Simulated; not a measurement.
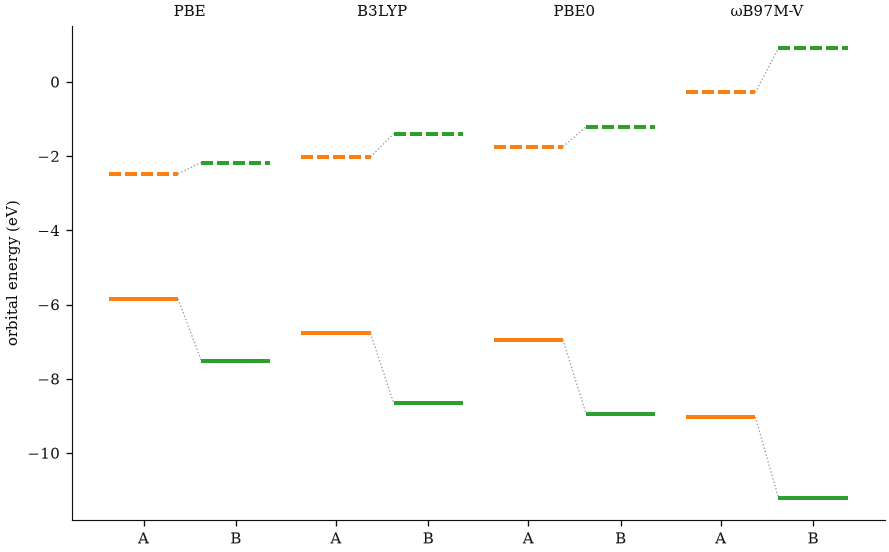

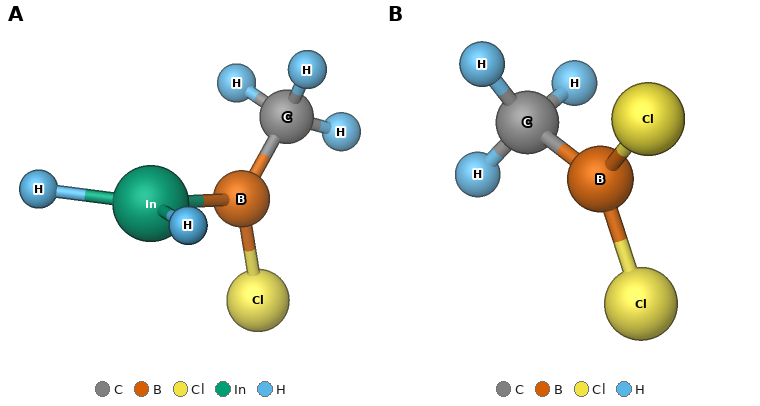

One change: A, CH₅BClIn (SMILES C[B](Cl)[InH2]), becomes B, CH₃BCl₂ (SMILES CB(Cl)Cl). InH₂ on B is replaced by Cl. HOMO (solid) and LUMO (dashed) computed in def2-TZVPP at PBE0-D4/def2-TZVP geometries, both minima by their frequencies, gas phase. Empty levels above zero depend strongly on the basis.

> What does the change do to HOMO and LUMO?

PBE: the HOMO falls by 1.66 eV, the LUMO rises by 0.30 eV, and the separation goes from 3.37 to 5.34 eV. B3LYP: the HOMO falls by 1.88 eV, the LUMO rises by 0.63 eV, and the separation goes from 4.75 to 7.26 eV. PBE0: the HOMO falls by 1.99 eV, the LUMO rises by 0.54 eV, and the separation goes from 5.20 to 7.73 eV. ωB97M-V: the HOMO falls by 2.18 eV, the LUMO rises by 1.19 eV, and the separation goes from 8.75 to 12.11 eV.

> Do the functionals agree on the effect?

They agree on the direction for both levels; the HOMO shift lies between −2.18 and −1.66 eV and the LUMO shift between 0.30 and 1.19 eV, while the separations themselves differ by up to 6.8 eV between functionals.

Known limits of this run: core potentials past krypton; spin-orbit coupling is left out, and with In it can shift these values.
